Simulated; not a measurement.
## Ca10Ti3Zn7: density-of-states calculation (part 1 of 2)

The run: density-of-states calculation of Ca10Ti3Zn7 (P1, 20 atoms in the cell). Method and program: DFT PBE, scalar-relativistic, plane waves, PAW, no spin polarisation.

The structure was built on a prototype by a generator; it need not be a known phase. It belongs to a series of runs on one base structure; here: elements placed on the bcc lattice at random, relaxed.

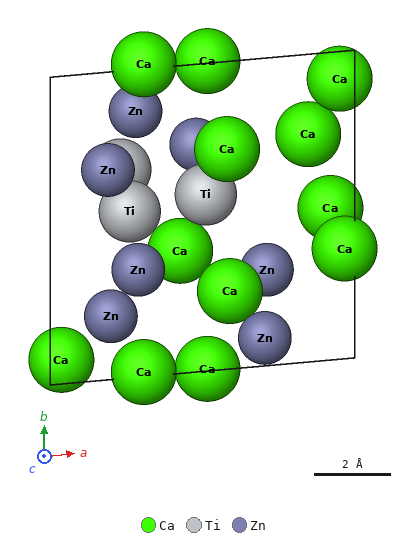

**Figure 1.** The structure as given in the input (spheres-only view of the cell of the calculation, set on other vectors, along the c axis). An atom can appear more than once, as a periodic image.

### Input
```yaml
crystal:
  lattice:
    - [-5.514007, 5.402389, -2.900649]
    - [-5.273361, -2.552476, 5.729434]
    - [2.598229, 5.171728, 5.739182]
  atoms:
    - { symbol: Ca, position: [0.0417006064, 0.0151666694, 0.3072985817] }
    - { symbol: Ca, position: [0.4886096895, 0.494192814, 0.9200682135] }
    - { symbol: Ca, position: [0.6584796248, 0.0787102083, 0.0369308501] }
    - { symbol: Ca, position: [0.6406467951, 0.0071650758, 0.5164083345] }
    - { symbol: Ca, position: [0.9443828725, 0.398612012, 0.4269168958] }
    - { symbol: Ca, position: [0.2241132012, 0.7155978831, 0.5807387577] }
    - { symbol: Ca, position: [0.3280711159, 0.2533774684, 0.5897791015] }
    - { symbol: Ca, position: [0.84370696, 0.7403311868, 0.8471339815] }
    - { symbol: Ca, position: [0.0456649565, 0.3583845663, 0.9665263939] }
    - { symbol: Ca, position: [0.2562768708, 0.911651171, 0.9502930646] }
    - { symbol: Ti, position: [0.6636042016, 0.6798224367, 0.2303401759] }
    - { symbol: Ti, position: [0.3415319024, 0.5413193423, 0.261282374] }
    - { symbol: Ti, position: [0.5812629933, 0.5742307325, 0.5110450555] }
    - { symbol: Zn, position: [0.034063053, 0.682044179, 0.1898607124] }
    - { symbol: Zn, position: [0.3404211146, 0.2059022233, 0.1993629377] }
    - { symbol: Zn, position: [0.6080647957, 0.3491196969, 0.2892817146] }
    - { symbol: Zn, position: [0.3998775054, 0.8652084013, 0.2802121881] }
    - { symbol: Zn, position: [0.9755983852, 0.091097891, 0.7047451384] }
    - { symbol: Zn, position: [0.8648065479, 0.7390761014, 0.4794667239] }
    - { symbol: Zn, position: [0.726478735, 0.3119303251, 0.7115398847] }
basis:
  ecutwfc: 420
kpoints:
  mp_grid: { grid: [4, 4, 4] }
hamiltonian:
  xc: pbe
scf:
  occupations: { method: gaussian, width: 0.1 }
  n_extra_bands: 10
output:
  forces: true
  stress: true
  eigenvalues: true
  populations: true
  dos:
    method: { smearing: { sigma: 0.1, scheme: gaussian } }
    projected: true
    de: 0.02
  write_density: true
  write_potential: true
  elf: true
  volumetric_format: npy
```

Machine: 4 threads of AMD EPYC (Zen 5), 32 GiB of memory available, shared host.

Launch command:
```bash
dft run input.yaml --threads 4 --pin off --max-ram 9216MiB --backend cpu --events-out ev --progress --plain --runs-dir out
```

### Log
```
scf.n_extra_bands = 10 over 110 filled bands (N_el = 220.0): the run solves 120 bands
Engine: dft, x86_64-unknown-linux-gnu
Pseudopotentials: kind: paw
Pseudopotential: Ca, paw, valence charge 10, recommended cutoff 420 eV (normal), Ca.paw
Pseudopotential: Ti, paw, valence charge 12, recommended cutoff 420 eV (normal), Ti.paw
Pseudopotential: Zn, paw, valence charge 12, recommended cutoff 420 eV (normal), Zn.paw
Functional definition: PBE
  parameter kappa = 0.804
  parameter beta = 0.06672455060314922
  exchange = pbe_x(kappa = kappa, mu = beta*pi^2/3)
  correlation = pbe_c(beta = beta)
Crystal: 20 atoms, lattice volume = 547.956 Å³
Basis set: ecut = 420 eV, 10709 PW (Γ), exchange–correlation on 120×120×120 points (8 copies of the dense FFT grid, shifted against one another)
Bands: 120, of which v1, the nominal top of the filled ones, is band 110 counted from 1 (109 counted from 0)
Symmetry: 1 space group operations
Space group: P1 (ITA 1), of the structure as read, at distance tolerance 8.2e-5 Å
k-points: 36 of 64 (time reversal used)
Non-local potential: Ca, projectors of the file, l = 0: 3, l = 1: 2, l = 2: 2
Non-local potential: Ti, projectors of the file, l = 0: 3, l = 1: 2, l = 2: 3, l = 3: 1
Non-local potential: Zn, projectors of the file, l = 0: 2, l = 1: 2, l = 2: 3, l = 3: 1
PAW form: soft (Blöchl's): semilocal exchange-correlation on the pseudo side does not see the compensation charge
PAW one-centre angular grid: Ca, 110 points (default); XC on 64 Gauss nodes
PAW one-centre angular grid: Ti, 590 points (default); XC on 64 Gauss nodes
PAW one-centre angular grid: Zn, 590 points (default); XC on 64 Gauss nodes
Initial density: superposition of atomic densities (neutral atoms: chi_scale 0, normalization atom), corrected by the library's trained network
Initial wavefunctions: pseudopotential atomic-orbital guess
Functional: x = pbe(κ = 0.804, μ = 0.2195149727645171), c = pbe(β = 0.06672455060314922)
SCF iter   1: F=—  HF=-48900.906969 eV  |F-HF|=—  |Δ(HF+E_count)|=         —  Δρ=3.25e-3  dr2=9.82e-2  ethr=1.77e-3  ⟨swp⟩=6.4  Hψ=18999  notcnv=0
preconditioner: auto → Kerker (q_TF=auto, 2.343 Å⁻¹)  [metal: Δε(μ)=0.005 eV  Ē_g=5.515 eV  σ=0.100 eV  W_gap=0.03  n_scr=114 (ndim 8)  ℏωp=17.1 eV  f_vac=0.000  D(μ)=22.17/eV (n_scr^D=178)]
SCF iter   2: F=—  HF=-48900.901683 eV  |F-HF|=—  |Δ(HF+E_count)|=   5.29e-3  Δρ=1.87e-3  dr2=4.84e-2  ethr=4.46e-5  ⟨swp⟩=2.0  Hψ=5611  notcnv=0
SCF iter   3: F=—  HF=-48900.898956 eV  |F-HF|=—  |Δ(HF+E_count)|=   2.73e-3  Δρ=9.01e-4  dr2=9.77e-3  ethr=2.20e-5  ⟨swp⟩=2.0  Hψ=4808  notcnv=0
SCF iter   4: F=—  HF=-48900.898281 eV  |F-HF|=—  |Δ(HF+E_count)|=   6.75e-4  Δρ=4.13e-4  dr2=2.04e-3  ethr=4.44e-6  ⟨swp⟩=2.0  Hψ=6231  notcnv=0
SCF iter   5: F=—  HF=-48900.898388 eV  |F-HF|=—  |Δ(HF+E_count)|=   1.07e-4  Δρ=4.23e-4  dr2=7.28e-4  ethr=9.27e-7  ⟨swp⟩=2.0  Hψ=6392  notcnv=0
SCF iter   6: F=—  HF=-48900.898034 eV  |F-HF|=—  |Δ(HF+E_count)|=   3.54e-4  Δρ=6.94e-5  dr2=4.15e-5  ethr=3.31e-7  ⟨swp⟩=2.0  Hψ=6370  notcnv=0
SCF iter   7: F=—  HF=-48900.897776 eV  |F-HF|=—  |Δ(HF+E_count)|=   2.58e-4  Δρ=2.02e-5  dr2=3.65e-6  ethr=1.89e-8  ⟨swp⟩=2.0  Hψ=5009  notcnv=0
SCF iter   8: F=—  HF=-48900.897776 eV  |F-HF|=—  |Δ(HF+E_count)|=   3.33e-8  Δρ=1.02e-5  dr2=6.45e-7  ethr=1.66e-9  ⟨swp⟩=2.0  Hψ=6419  notcnv=0
SCF iter   9: F=—  HF=-48900.897776 eV  |F-HF|=—  |Δ(HF+E_count)|=   5.34e-8  Δρ=6.59e-6  dr2=1.92e-7  ethr=2.93e-10  ⟨swp⟩=2.0  Hψ=6404  notcnv=0
SCF iter  10: F=-48900.897776 eV  HF=-48900.897776 eV  |F-HF|=2.83e-8  |Δ(HF+E_count)|=   6.74e-8  Δρ=2.14e-6  dr2=4.51e-8  ethr=4.55e-11  ⟨swp⟩=12.4  Hψ=32472  notcnv=0
SCF 1 converged in 10 iterations: F = -48900.897776 eV  dr2 = 4.51e-8
  greatest PAW one-centre occupation: 0.999 electrons in one spin orbital (limit 2), on the Ti atom at site 11 (counted from 0), in its partial waves of l = 0
```

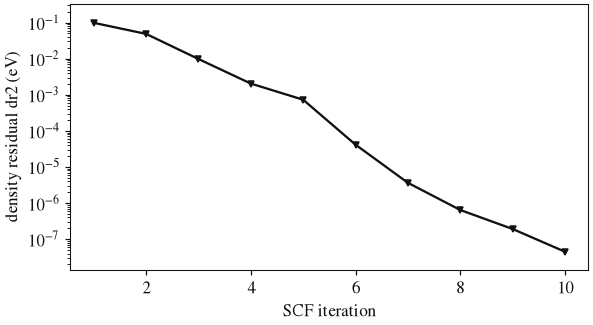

**Figure 2.** Convergence of the self-consistent field: density residual dr2 against the SCF iteration. The residual falls at every step.

```
SCF converged after 10 iterations
Free energy (F): -48900.897776 eV
Harris-Foulkes:  -48900.897776 eV  (|F-HF|=2.83e-8)
Internal energy: -48900.785783 eV  (E = F + TS)
E sigma→0 (E₀):  -48900.841779 eV
Entropy (-TS):   -0.111993 eV (-5.600 meV/atom)
Fermi energy:    7.071043 eV
--- Per-component energies (eV) ---
  E_band       = -2143.447997
  E_kinetic    = 4499.570225
  E_local      = -26730.572206  (includes V_loc(G=0)·N_el)
  E_nonlocal   = 4926.328414
  E_hartree    = 10737.364404
  E_xc         = -2619.522611
  E_vxc        = -2432.700147  (∫ρ·V_xc dr)
  E_paw        = -24488.057283  (= ΣΔE_a)
  E_vpaw       = -3880.795426  (= ΣTr[D̂ρ^β])
  E_aug_tail   = -0.002212  (compensation charges beyond the density's cutoff)
  E_ewald      = -15225.894513
  E_smearing   = -0.111993  (= −TS)
  E_closure    = 0.000000  (closes the sum)
  Σ components = -48900.897776   (vs F -48900.897776, Δ=0.00e0)
--- Forces (eV/Å), atoms counted from 1 ---
  atom   1  Ca    -0.00128774    -0.00086116    -0.00632817
  atom   2  Ca    -0.00637063     0.00498050    -0.00053351
  atom   3  Ca    -0.01041365    -0.00025385     0.00033022
  atom   4  Ca    -0.01294758    -0.01583187     0.00400639
  atom   5  Ca    -0.00353245    -0.01079257     0.00112715
  atom   6  Ca     0.01108364    -0.00933740    -0.01017014
  atom   7  Ca    -0.02226063     0.00450695    -0.00139723
  atom   8  Ca    -0.00776048    -0.00185615     0.00638114
  atom   9  Ca    -0.01891877     0.01724731     0.01932409
  atom  10  Ca     0.00775636     0.01885782     0.00932990
  atom  11  Ti     0.02880439     0.02144152    -0.03378524
  atom  12  Ti     0.01862707    -0.02024935     0.01970617
  atom  13  Ti    -0.00753492     0.03172386    -0.01039223
  atom  14  Zn    -0.00063532     0.02547773    -0.01208991
  atom  15  Zn     0.00760459     0.04178512    -0.01429067
  atom  16  Zn     0.00346087    -0.02279042     0.02663663
  atom  17  Zn     0.01425106    -0.01745415     0.01130903
  atom  18  Zn     0.01934836    -0.00224840    -0.03470706
  atom  19  Zn    -0.01519288    -0.01735024     0.00719463
  atom  20  Zn    -0.00407276    -0.04705958     0.01833886
  max |Σ_I F_I| component: 6.43e-5 eV/Å
--- Stress (GPa, compression-positive) ---
        0.052365      -0.086724       0.025630
       -0.086724      -0.066103       0.004032
        0.025630       0.004032       0.042026
  P = ⅓ Tr σ = 0.0094 GPa (0.094 kbar)
--- Band table (eV; the first three rows and the last of 36) ---
  k-point 0: bands = ["-49.8221", "-49.7253", "-49.5945", "-34.7514", "-34.6704", "-34.5865", "-34.5397", "-34.4815", "-34.3649", "-34.3278", "-34.3218", "-34.3106", "-34.0935", "-26.2192", "-26.1271", "-26.1199", "-26.1106", "-26.0845", "-25.9614", "-25.9350", "-25.8524", "-25.5299", "-15.7893", "-15.7671", "-15.7169", "-15.7024", "-15.6935", "-15.6484", "-15.6384", "-15.6147", "-15.5855", "-15.5769", "-15.5612", "-15.5490", "-15.5109", "-15.5064", "-15.4732", "-15.4345", "-15.4098", "-15.3873", "-15.3687", "-15.3599", "-15.3491", "-15.3428", "-15.3329", "-15.3307", "-15.3087", "-15.2980", "-15.2875", "-15.1558", "-15.1244", "-15.0967", "-0.1564", "-0.1402", "-0.1248", "-0.1144", "-0.0955", "-0.0777", "-0.0560", "-0.0386", "0.0146", "0.0286", "0.0296", "0.0480", "0.0703", "0.0801", "0.0912", "0.0984", "0.1027", "0.1075", "0.1438", "0.1490", "0.1649", "0.1684", "0.1768", "0.1994", "0.2060", "0.2171", "0.2316", "0.2545", "0.2635", "0.2756", "0.2882", "0.3069", "0.3506", "0.3685", "0.4050", "0.7977", "2.0715", "2.2730", "2.8313", "3.3789", "3.5201", "4.1770", "4.5844", "4.6634", "5.2945", "5.5435", "5.6424", "5.7383", "5.8598", "6.0636", "6.3210", "6.4298", "6.4899", "6.5778", "6.5948", "6.6632", "6.8996", "6.9206", "7.0406", "7.0847", "7.1530", "7.3103", "7.4040", "7.4541", "7.6208", "7.8898", "7.9844", "8.0804"]
```

Cost: the PBE single point behind this (20 atoms in its input) took 39 s of wall time on 4 threads of AMD EPYC 9R45 (Zen 5). The machine was shared, so the time is rough. The program was a development build.
